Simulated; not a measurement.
## Single-point calculation of CH$_{3}$ITe

CH$_{3}$ITe, multiplicity 2, SMILES [TeH]CI, set up with UKS PBE0-d3bj/def2-TZVPP.

The geometry comes from this level: PBE0-D4/def2-TZVP.

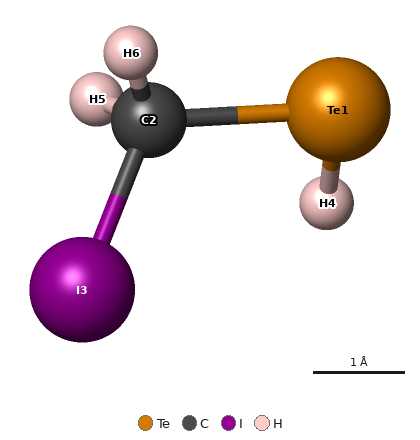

The structure (ball-and-stick view, seen at a tilt; atoms are numbered from 1 in the order of the input). Bond lengths as drawn: C–H 1.08 to 1.09 Å, C–I 2.14 Å, C–Te 2.13 Å and H–Te 1.66 Å.

What the run reported:

| quantity | value |
| --- | --- |
| outcome | refused by the program |
| hardware | 2 threads of AMD EPYC, 15 GiB of memory available, shared host |

What went wrong:

The input was spoiled on purpose: the charge and multiplicity don't fit the number of electrons. The program refused the input: “a molecule whose nuclei and cores have a total charge of 58 cannot have a net charge of 0 together with 1 unpaired electrons”

The input:
```yaml
crystal:
  periodic: [false, false, false]
  atoms:
    - {symbol: Te, position_ang: [-1.407244, -0.981917, -0.059529]}
    - {symbol: C, position_ang: [0.469532, -0.049338, 0.321893]}
    - {symbol: I, position_ang: [0.478858, 2.082343, 0.477482]}
    - {symbol: H, position_ang: [-1.495278, -0.377042, -1.599427]}
    - {symbol: H, position_ang: [1.173504, -0.305546, -0.462517]}
    - {symbol: H, position_ang: [0.822728, -0.432501, 1.275799]}
basis:
  gaussian: {orbitals: def2-TZVPP, nuclear_model: gaussian}
magnetization: {spin_polarized: true, initial_magnetization: 1}
hamiltonian: {xc: {name: PBE0}, dispersion: d3bj, pseudopotentials: {relativity: none}}
scf: {lower_state_search: off}
output: {forces: true}
```

Launched with:
```bash
dft run in.yaml --threads 2 --pin off --events-out ev --progress --plain --max-ram 4352MiB
```

Output:
```
Error: a molecule whose nuclei and cores have a total charge of 58 cannot have a net charge of 0 together with 1 unpaired electrons
```

Run time: the run behind this (6 atoms in its input) lasted 0.05 s of wall time on 2 threads of AMD EPYC 9R45. The machine was shared, and the program was a development build.
